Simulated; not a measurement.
## Minibands of ZrS2/MgBr2 superlattices

Wanted: band edges and complex bands along the stacking of ZrS2/MgBr2. The crystals are ZrS2 1T layers and MgBr2 1T layers, on a common net of side 3.83 Å (+4.4 % and +0.0 % against typed lattice constants near PBE's). Layer spacings come from each crystal relaxed along the normal on that net, and the joins take the mean spacing. The stacks are then relaxed. The first steps treat the bulk crystals alone. r2SCAN has lattice constants of its own, so the true strain differs.

Calculated with an electronic-structure code; r2SCAN+D3(BJ) DFT, plane waves, PAW files, in the first sound run; inputs show where later runs differ.

## 1. The starting structure

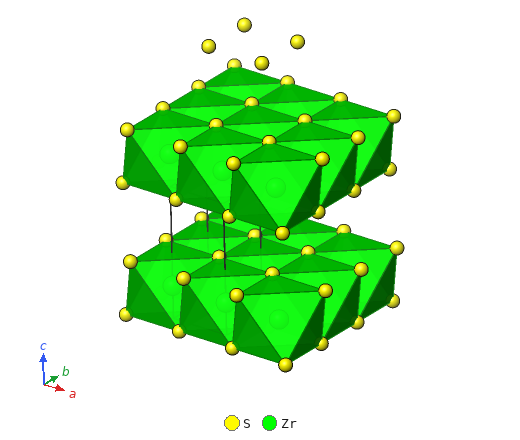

Start, viewed slightly off an axis; sulfur yellow, zirconium green. 2×2×2 cells are drawn. Bonds to atoms that aren't drawn are left out. Some periodic images of atoms are drawn too.

## 2. Relaxing along the normal, strain 0.0436, crystal ZrS2 1T layers

The crystal is held to the common net and relaxed along the normal.

Contents of input.yaml:

```yaml
crystal:
  lattice:
    - [3.83, 0.0, 0.0]
    - [-1.915, 3.3168772965, 0.0]
    - [0.0, 0.0, 5.83]
  atoms:
    - { symbol: S, position: [0.3333333333, 0.6666666667, 0.0] }
    - { symbol: Zr, position: [0.0, 0.0, 0.2487135506] }
    - { symbol: S, position: [0.6666666667, 0.3333333333, 0.4974271012] }
kpoints:
  mp_grid: { grid: [8, 8, 4] }
scf:
  occupations: { method: fixed }
  max_iter: 120
hamiltonian:
  xc: r2scan
  dispersion: d3bj
output: {}
relax:
  f_tol: 0.01
  max_steps: 40
  cell: { fix: [a, b, angles] }
```

On the command line:

```bash
$ dft run input.yaml --threads 4 --pin off --max-ram 10240MiB --backend cpu --events-out ev --progress --plain --runs-dir out
```

Numbers of over 12 decimals in the logs are rounded to 6 here.

Output:

```text
Warning: the engine holds no damping parameters fitted to this dispersion correction and functional, so the run takes those fitted to r2scan beside the three-body term, which d3bj leaves out (hamiltonian.dispersion, under Limitations)
Engine: dft, x86_64-unknown-linux-gnu
Pseudopotentials: kind: paw
Pseudopotential: S, paw, valence charge 6, recommended cutoff 500 eV (meta_gga), S.paw
Pseudopotential: Zr, paw, valence charge 12, recommended cutoff 500 eV (meta_gga), Zr.paw
Functional definition: r2SCAN
  parameter k0 = 0.174
  parameter k1 = 0.065
  parameter a1 = 4.9479
  exchange = r2scan_x(k0 = k0, k1 = k1, a1 = a1)
  correlation = r2scan_c
Crystal: 3 atoms, lattice volume = 74.062 Å³
Basis set: ecut = 500 eV, 1863 PW (Γ), exchange–correlation on 120×120×180 points (64 copies of the dense FFT grid, shifted against one another)
Bands: 16, of which v1, the nominal top of the filled ones, is band 12 counted from 1 (11 counted from 0)
Symmetry: 12 space group operations
Space group: P-3m1 (ITA 164), of the structure as read, at distance tolerance 4.2e-5 Å
k-points: 35 of 256
Non-local potential: S, projectors of the file, l = 0: 2, l = 1: 2, l = 2: 2
Non-local potential: Zr, projectors of the file, l = 0: 3, l = 1: 2, l = 2: 2, l = 3: 2
PAW form: soft (Blöchl's): semilocal exchange-correlation on the pseudo side does not see the compensation charge
PAW frozen core: S, regenerated for the run's functional (the file was generated under x = pbe(κ = 0.804, μ = 0.219515), c = pbe(β = 0.066725))
PAW frozen core: Zr, regenerated for the run's functional (the file was generated under x = pbe(κ = 0.804, μ = 0.219515), c = pbe(β = 0.066725))
PAW one-centre angular grid: S, 302 points (default); XC on 160 Gauss nodes
PAW one-centre angular grid: Zr, 590 points (default); XC on 160 Gauss nodes
Initial density: superposition of atomic densities (neutral atoms: chi_scale 0, normalization atom), corrected by the library's trained network
Initial wavefunctions: pseudopotential atomic-orbital guess
Functional: x = r2scan, c = r2scan; τ floored in thin density (d = 2e-4 eV/Å³)
SCF iter   1: F=—  HF=-6012.327203 eV  |F-HF|=—  |Δ(HF+E_count)|=         —  Δρ=7.53e-3  dr2=8.66e-2  dr2_τ=2.94e-2  ethr=1.77e-3  ⟨swp⟩=4.8  Hψ=2757  notcnv=0  defer=40
preconditioner: auto → Resta (q_TF=auto, 2.261 Å⁻¹)  ε∞=5.7  [insulator: Δε(μ)=1.307 eV  Ē_g=7.981 eV  n_scr=22 (ndim 8)  ℏωp=17.3 eV  f_vac=0.017  ε∞_Penn≈5.7]
SCF iter   2: F=—  HF=-6012.335452 eV  |F-HF|=—  |Δ(HF+E_count)|=   8.25e-3  Δρ=3.41e-3  dr2=8.15e-3  dr2_τ=1.66e-3  ethr=3.61e-4  ⟨swp⟩=2.7  Hψ=1210  notcnv=0  defer=69
SCF iter   3: F=—  HF=-6012.335507 eV  |F-HF|=—  |Δ(HF+E_count)|=   5.46e-5  Δρ=1.28e-3  dr2=9.85e-4  dr2_τ=5.10e-5  ethr=3.39e-5  ⟨swp⟩=2.2  Hψ=899  notcnv=0  defer=70
SCF iter   4: F=—  HF=-6012.335634 eV  |F-HF|=—  |Δ(HF+E_count)|=   1.28e-4  Δρ=1.71e-4  dr2=2.67e-5  dr2_τ=2.67e-6  ethr=4.10e-6  ⟨swp⟩=2.7  Hψ=926  notcnv=0  defer=70
SCF iter   5: F=—  HF=-6012.335648 eV  |F-HF|=—  |Δ(HF+E_count)|=   1.33e-5  Δρ=4.23e-5  dr2=2.08e-6  dr2_τ=9.72e-8  ethr=1.11e-7  ⟨swp⟩=2.3  Hψ=897  notcnv=0
SCF iter   6: F=—  HF=-6012.335648 eV  |F-HF|=—  |Δ(HF+E_count)|=   8.34e-7  Δρ=9.81e-6  dr2=1.26e-7  dr2_τ=7.35e-9  ethr=8.67e-9  ⟨swp⟩=2.0  Hψ=800  notcnv=0  defer=1
SCF iter   7: F=-6012.335648 eV  HF=-6012.335648 eV  |F-HF|=1.16e-9  |Δ(HF+E_count)|=   7.30e-9  Δρ=1.59e-6  dr2=1.99e-9  dr2_τ=1.79e-10  ethr=4.17e-10  ⟨swp⟩=4.0  Hψ=1868  notcnv=0
SCF 1 converged in 7 iterations: F = -6012.335648 eV  dr2 = 1.99e-9
  greatest PAW one-centre occupation: 0.988 electrons in one spin orbital (limit 2), on the Zr atom at site 1 (counted from 0), in its partial waves of l = 0
relax step   1: F+E_penalty+E_count = -6012.33564841 eV  Δ(F+E_penalty+E_count) = +0.000e0 eV  max|allowed force component| = 8.434e-1 eV/Å  Δτ_max = 0.0000 Å  P = -7.860 GPa  Ω = 74.062 Å³  fix = [a, b, alpha, beta, gamma]  reactions: a -9.215, b -9.215 GPa  (7 SCF iters, dr2 threshold 1.00e-7 eV, accepted)
Crystal: 3 atoms, lattice volume = 73.087 Å³
Basis set: ecut = 500 eV, 1851 PW (Γ), exchange–correlation on 120×120×180 points (64 copies of the dense FFT grid, shifted against one another)
Initial density: handed on by an earlier stage of this run
Initial wavefunctions: those handed on with the density
iter 1 solved again at ethr=2.50e-4 eV; its pass at ethr=3.10e-3 eV (dr2=6.00e-2 eV) is discarded
SCF iter   1: F=—  HF=-6012.084372 eV  |F-HF|=—  |Δ(HF+E_count)|=         —  Δρ=7.23e-3  dr2=7.48e-2  dr2_τ=2.57e-1  ethr=2.50e-4  ⟨swp⟩=1.2  Hψ=3086  notcnv=0  defer=12
automatic band count: iteration 1 solves 15 bands in place of 16: the levels show a gap, and the empty bands left out lie too high to hold charge; the band table lists the bands solved (type scf.n_extra_bands for more)
eigensolver tolerance schedule calibrated: the retry pair's looser diagonalisation under-reported the residual by θ = 0.20 (0.18/decade); ethr = c·dr2/N_el runs at the constant in force after the calibration composes with the one it found (an armed cap, an earlier calibration), c = 3.0e-2
preconditioner: auto → Resta (q_TF=auto, 2.266 Å⁻¹)  ε∞=6.3  [insulator: Δε(μ)=1.392 eV  Ē_g=7.532 eV  n_scr=22 (ndim 8)  ℏωp=17.4 eV  f_vac=0.049  ε∞_Penn≈6.3]
SCF iter   2: F=—  HF=-6012.243425 eV  |F-HF|=—  |Δ(HF+E_count)|=   1.59e-1  Δρ=3.57e-3  dr2=9.95e-3  dr2_τ=1.26e-3  ethr=9.51e-5  ⟨swp⟩=3.5  Hψ=1272  notcnv=0  defer=24
SCF iter   3: F=—  HF=-6012.243076 eV  |F-HF|=—  |Δ(HF+E_count)|=   3.49e-4  Δρ=1.91e-3  dr2=3.04e-3  dr2_τ=1.16e-4  ethr=1.26e-5  ⟨swp⟩=2.1  Hψ=878  notcnv=0  defer=35
SCF iter   4: F=—  HF=-6012.243344 eV  |F-HF|=—  |Δ(HF+E_count)|=   2.68e-4  Δρ=3.21e-4  dr2=7.36e-5  dr2_τ=3.11e-6  ethr=3.86e-6  ⟨swp⟩=2.5  Hψ=979  notcnv=0  defer=35
SCF iter   5: F=—  HF=-6012.243412 eV  |F-HF|=—  |Δ(HF+E_count)|=   6.78e-5  Δρ=7.36e-5  dr2=3.40e-6  dr2_τ=1.66e-7  ethr=9.35e-8  ⟨swp⟩=2.1  Hψ=907  notcnv=0  defer=32
SCF iter   6: F=-6012.243417 eV  HF=-6012.243417 eV  |F-HF|=9.53e-9  |Δ(HF+E_count)|=   4.95e-6  Δρ=1.48e-5  dr2=2.85e-7  dr2_τ=1.69e-8  ethr=3.81e-10  ⟨swp⟩=5.1  Hψ=2206  notcnv=0
SCF 2 converged in 6 iterations: F = -6012.243417 eV  dr2 = 2.85e-7
  greatest PAW one-centre occupation: 0.988 electrons in one spin orbital (limit 2), on the Zr atom at site 1 (counted from 0), in its partial waves of l = 1
relax step   2: F+E_penalty+E_count = -6012.24341666 eV  Δ(F+E_penalty+E_count) = +9.223e-2 eV  max|allowed force component| = 1.343e0 eV/Å  Δτ_max = 0.1911 Å  P = +2.030 GPa  Ω = 73.087 Å³  energy of the carried Pulay correction = +2.151e-4 eV  fix = [a, b, alpha, beta, gamma]  (6 SCF iters, dr2 threshold 3.00e-7 eV, rejected (line search))
Crystal: 3 atoms, lattice volume = 72.500 Å³
Basis set: ecut = 500 eV, 1839 PW (Γ), exchange–correlation on 120×120×180 points (64 copies of the dense FFT grid, shifted against one another)
iter 1 solved again at ethr=9.96e-5 eV; its pass at ethr=3.10e-3 eV (dr2=2.39e-2 eV) is discarded
SCF iter   1: F=—  HF=-6012.472374 eV  |F-HF|=—  |Δ(HF+E_count)|=         —  Δρ=4.60e-3  dr2=2.21e-2  dr2_τ=1.25e-1  ethr=9.96e-5  ⟨swp⟩=1.4  Hψ=3138  notcnv=0  defer=58
preconditioner: auto → Resta (q_TF=auto, 2.269 Å⁻¹)  ε∞=5.7  [insulator: Δε(μ)=1.344 eV  Ē_g=8.042 eV  n_scr=22 (ndim 8)  ℏωp=17.4 eV  f_vac=0.017  ε∞_Penn≈5.7]
SCF iter   2: F=—  HF=-6012.407652 eV  |F-HF|=—  |Δ(HF+E_count)|=   6.47e-2  Δρ=2.25e-3  dr2=3.09e-3  dr2_τ=3.34e-4  ethr=9.22e-5  ⟨swp⟩=2.1  Hψ=921  notcnv=0  defer=64
SCF iter   3: F=—  HF=-6012.407926 eV  |F-HF|=—  |Δ(HF+E_count)|=   2.74e-4  Δρ=1.06e-3  dr2=8.06e-4  dr2_τ=3.73e-5  ethr=1.29e-5  ⟨swp⟩=2.9  Hψ=889  notcnv=0  defer=70
SCF iter   4: F=—  HF=-6012.408092 eV  |F-HF|=—  |Δ(HF+E_count)|=   1.66e-4  Δρ=1.88e-4  dr2=2.57e-5  dr2_τ=1.14e-6  ethr=3.36e-6  ⟨swp⟩=2.7  Hψ=971  notcnv=0  defer=70
SCF iter   5: F=—  HF=-6012.408110 eV  |F-HF|=—  |Δ(HF+E_count)|=   1.76e-5  Δρ=3.23e-5  dr2=1.14e-6  dr2_τ=4.96e-8  ethr=1.07e-7  ⟨swp⟩=2.0  Hψ=846  notcnv=0  defer=18
SCF iter   6: F=—  HF=-6012.408111 eV  |F-HF|=—  |Δ(HF+E_count)|=   1.07e-6  Δρ=9.67e-6  dr2=1.10e-7  dr2_τ=1.16e-8  ethr=4.75e-9  ⟨swp⟩=2.0  Hψ=789  notcnv=0  defer=8
SCF iter   7: F=—  HF=-6012.408111 eV  |F-HF|=—  |Δ(HF+E_count)|=   4.87e-8  Δρ=2.64e-6  dr2=8.63e-9  dr2_τ=2.19e-10  ethr=4.56e-10  ⟨swp⟩=2.1  Hψ=797  notcnv=0  defer=8
SCF iter   8: F=—  HF=-6012.408111 eV  |F-HF|=—  |Δ(HF+E_count)|=   4.31e-9  Δρ=6.12e-7  dr2=8.23e-10  dr2_τ=2.01e-11  ethr=3.59e-11  ⟨swp⟩=2.1  Hψ=787  notcnv=0  defer=8
SCF iter   9: F=—  HF=-6012.408111 eV  |F-HF|=—  |Δ(HF+E_count)|=  1.49e-10  Δρ=1.39e-7  dr2=3.74e-11  dr2_τ=8.89e-13  ethr=3.43e-12  ⟨swp⟩=2.0  Hψ=766  notcnv=0  defer=8
SCF iter  10: F=-6012.408111 eV  HF=-6012.408111 eV  |F-HF|=9.09e-13  |Δ(HF+E_count)|=  8.19e-12  Δρ=1.81e-8  dr2=2.20e-13  dr2_τ=2.51e-14  ethr=1.00e-12  ⟨swp⟩=6.0  Hψ=2573  notcnv=0
SCF 3 converged in 10 iterations: F = -6012.408111 eV  dr2 = 2.20e-13
relax step   3: F+E_penalty+E_count = -6012.40811091 eV  Δ(F+E_penalty+E_count) = -7.246e-2 eV  max|allowed force component| = 8.265e-3 eV/Å  Δτ_max = 0.0556 Å  P = -4.145 GPa  Ω = 72.500 Å³  energy of the carried Pulay correction = +3.459e-4 eV  fix = [a, b, alpha, beta, gamma]  reactions: a -6.236, b -6.236 GPa  (10 SCF iters, accepted)
[...]
relax step   4: F+E_penalty+E_count = -6012.40812694 eV  Δ(F+E_penalty+E_count) = -1.603e-5 eV  max|allowed force component| = 3.332e-4 eV/Å  Δτ_max = 0.0031 Å  P = -4.136 GPa  Ω = 72.644 Å³  energy of the carried Pulay correction = +3.137e-4 eV  fix = [a, b, alpha, beta, gamma]  reactions: a -6.211, b -6.211 GPa  (7 SCF iters, accepted)
Initial wavefunctions: pseudopotential atomic-orbital guess (no wavefunctions were taken with the density)
iter 1 solved again at ethr=6.84e-8 eV; its pass at ethr=3.10e-3 eV (dr2=1.64e-5 eV) is discarded
SCF iter   1: F=—  HF=-6012.407835 eV  |F-HF|=—  |Δ(HF+E_count)|=         —  Δρ=3.87e-5  dr2=1.06e-7  dr2_τ=1.09e-6  ethr=6.84e-8  ⟨swp⟩=3.1  Hψ=4398  notcnv=0  defer=70
preconditioner: auto → Resta (q_TF=auto, 2.268 Å⁻¹)  ε∞=5.7  [insulator: Δε(μ)=1.355 eV  Ē_g=8.011 eV  n_scr=22 (ndim 8)  ℏωp=17.4 eV  f_vac=0.019  ε∞_Penn≈5.7]
SCF iter   2: F=—  HF=-6012.407834 eV  |F-HF|=—  |Δ(HF+E_count)|=   5.28e-7  Δρ=1.99e-5  dr2=2.81e-8  dr2_τ=5.53e-8  ethr=4.41e-10  ⟨swp⟩=2.0  Hψ=974  notcnv=0  defer=5
SCF iter   3: F=—  HF=-6012.407834 eV  |F-HF|=—  |Δ(HF+E_count)|=   9.03e-8  Δρ=1.48e-6  dr2=1.86e-9  dr2_τ=4.05e-10  ethr=1.17e-10  ⟨swp⟩=2.0  Hψ=974  notcnv=0  defer=5
SCF iter   4: F=—  HF=-6012.407834 eV  |F-HF|=—  |Δ(HF+E_count)|=  5.46e-11  Δρ=5.31e-7  dr2=1.03e-10  dr2_τ=2.40e-11  ethr=7.76e-12  ⟨swp⟩=2.8  Hψ=820  notcnv=0  defer=5
SCF iter   5: F=-6012.407834 eV  HF=-6012.407834 eV  |F-HF|=4.55e-12  |Δ(HF+E_count)|=  8.73e-11  Δρ=8.80e-8  dr2=3.05e-12  dr2_τ=9.42e-13  ethr=1.00e-12  ⟨swp⟩=6.2  Hψ=2617  notcnv=0
SCF 5 converged in 5 iterations: F = -6012.407834 eV  dr2 = 3.05e-12
relax step   5: F+E_penalty+E_count = -6012.40783410 eV  Δ(F+E_penalty+E_count) = +2.928e-4 eV  max|allowed force component| = 3.306e-4 eV/Å  Δτ_max = 0.0000 Å  P = -4.138 GPa  Ω = 72.644 Å³  fix = [a, b, alpha, beta, gamma]  reactions: a -6.212, b -6.212 GPa  stress off target by 9.23e-3 GPa on what of the cell is left free  SCF on the basis re-selected at this cell (its energy is not comparable with the rows above)  (5 SCF iters)
basis re-selected at this cell: Δ(F+E_penalty+E_count) = +2.928e-4 eV, ΔP = -0.002 GPa vs the last step (what re-selecting the basis moved, of the pressure what is left beyond the Pulay correction that the steps carried, after the strain that the cell walked since its last selection, with what the two solves' SCF thresholds leave and, on support functions, any second-order correction that the steps lacked; it is no m [...]
SCF converged after 5 iterations
Free energy (F): -6012.407834 eV
Harris-Foulkes:  -6012.407834 eV  (|F-HF|=4.55e-12)
Internal energy: -6012.407834 eV  (E = F + TS)
E sigma→0 (E₀):  -6012.407834 eV
Fermi energy:    6.338720 eV
--- Per-component energies (eV) ---
  E_band       = -200.159070
  E_kinetic    = 542.506928
  E_local      = -1314.998425  (includes V_loc(G=0)·N_el)
  E_nonlocal   = 133.296630
  E_hartree    = 453.583643
  E_xc         = -339.273263
  E_vxc        = -399.758667  (∫ρ·V_xc dr)
  E_paw        = -4188.818760  (= ΣΔE_a)
  E_vpaw       = -89.538972  (= ΣTr[D̂ρ^β])
  E_aug_tail   = 0.000011  (compensation charges beyond the density's cutoff)
  E_vtau       = 21.166188  (kinetic-family band-sum trace: ∫τ·v_τ [+ j·A + Jᵃ·Aᵃ] dr)
  E_ewald      = -1297.854611
  E_disp       = -0.465713  (pairwise vdW)
  E_core_change = -0.384275  (= ΣΔE_core)
  E_smearing   = -0.000000  (= −TS)
  E_closure    = -0.000000  (closes the sum)
  Σ components = -6012.407834   (vs F -6012.407834, Δ=0.00e0)
--- Forces (eV/Å), atoms counted from 1 ---
  atom   1  S     -0.00000000     0.00000000     0.00033062
  atom   2  Zr    -0.00000000    -0.00000000     0.00000000
  atom   3  S      0.00000000    -0.00000000    -0.00033062
  max |Σ_I F_I| component: 9.25e-18 eV/Å
--- Stress (GPa, compression-positive) ---
       -6.211505       0.000000       0.000000
        0.000000      -6.211505       0.000000
        0.000000       0.000000       0.009233
  P = ⅓ Tr σ = -4.1379 GPa (-41.379 kbar)
--- Relaxed structure (4 steps of the walk, 3 accepted, 1 SCFs on fresh bases) ---
  F+E_penalty+E_count = -6012.40783410 eV   max|allowed force component| = 3.306e-4 eV/Å   (the final SCF, on the basis selected at the relaxed cell)
  cell:  # Å, volume = 72.6442 Å³
    - [3.830000, 0, 0]
    - [-1.915000, 3.316877, 0]
    - [0, 0, 5.718373]
  atoms:
    - { symbol: S, position: [0.333333, 0.666667, 0.010078] }
    - { symbol: Zr, position: [0, 0, 0.248714] }
    - { symbol: S, position: [0.666667, 0.333333, 0.487349] }
```

The job ended after 18 s (4 threads of AMD EPYC 7R43, shared host; peak memory 0.64 GiB; 57 s of CPU time).

The steps of the relaxation:

```
step  energy less that of the first step (eV)  largest force component (eV/Å)  pressure (GPa)  volume (Å³)
   1                                   0.0000                          0.8434           -7.86        74.06
   2                                   0.0922                          1.3435            2.03        73.09
   3                                  -0.0725                          0.0083           -4.14        72.50
   4                                  -0.0725                          0.0003           -4.14        72.64
  5*                                  -0.0722                          0.0003           -4.14        72.64
```

Relaxation steps marked * repeat the geometry before them on a plane-wave basis chosen anew for their cell, so energy and pressure can jump there. Relaxation step 2 was tried and not accepted.

The run keeps the 12 symmetry operations that it works with, so distortions that break them were not tested.

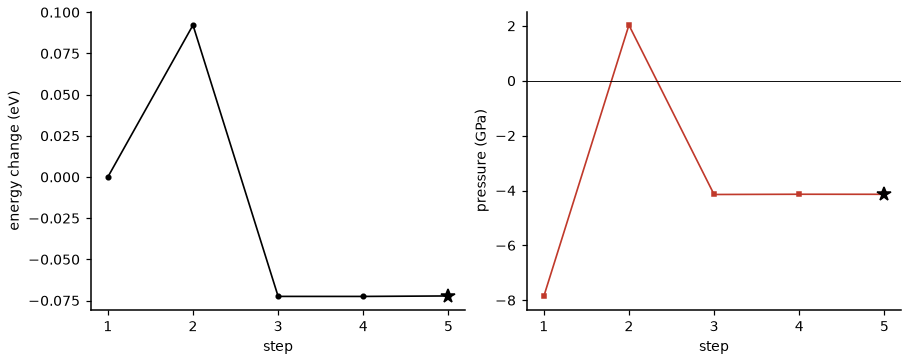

Energy and pressure along the relaxation. Stars mark steps on a basis chosen anew.

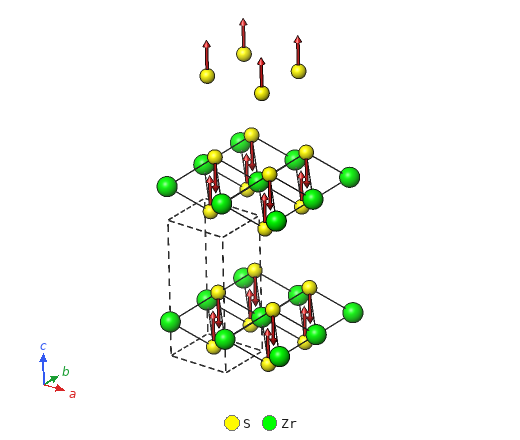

Displacements in the relaxation, exaggerated, measured against the changing cell; the longest in the cell stands for 0.06 Å. Bonds to atoms that aren't drawn are left out. 2×2×2 cells are drawn. Some periodic images of atoms are drawn too.

```
conventional cell, symmetrised  before  after  change
                         a (Å)   3.830  3.830  +0.0 %
                         b (Å)   3.830  3.830  +0.0 %
                         c (Å)   5.830  5.718  -1.9 %
              volume (Å³/atom)   24.69  24.21  -1.9 %
```

The atoms that moved most (Å, as changes of fractional coordinates times the final cell):

```
atom     dx     dy      dz  length
  S3  0.000  0.000  -0.058   0.058
  S1  0.000  0.000   0.058   0.058
```

The relaxed structure:

```xyz
3
Lattice="3.8300 0.0000 0.0000 -1.9150 3.3169 0.0000 0.0000 0.0000 5.7184" Properties=species:S:1:pos:R:3 pbc="T T T"
S     0.0000    2.2113    0.0576
Zr    0.0000    0.0000    1.4222
S     1.9150    1.1056    2.7868
```

Numbers from this step:

- free energy: -6012.4078 eV
- Fermi energy: 6.339 eV
- pressure: -4.138 GPa

The relaxation ends with a largest force component of 3.3e-4 eV/Å.

(Continued in part 2 of 5.)

[Logs are printed without paths, hosts, clocks, repeated set-up lines and the standing remarks that a program may print on its own settings, such as how far it seeks lower states.]

[Hosts, paths, dates, database ids (printed as entryN), source tags and the programs' standing remarks are cut or masked in the printed files.]
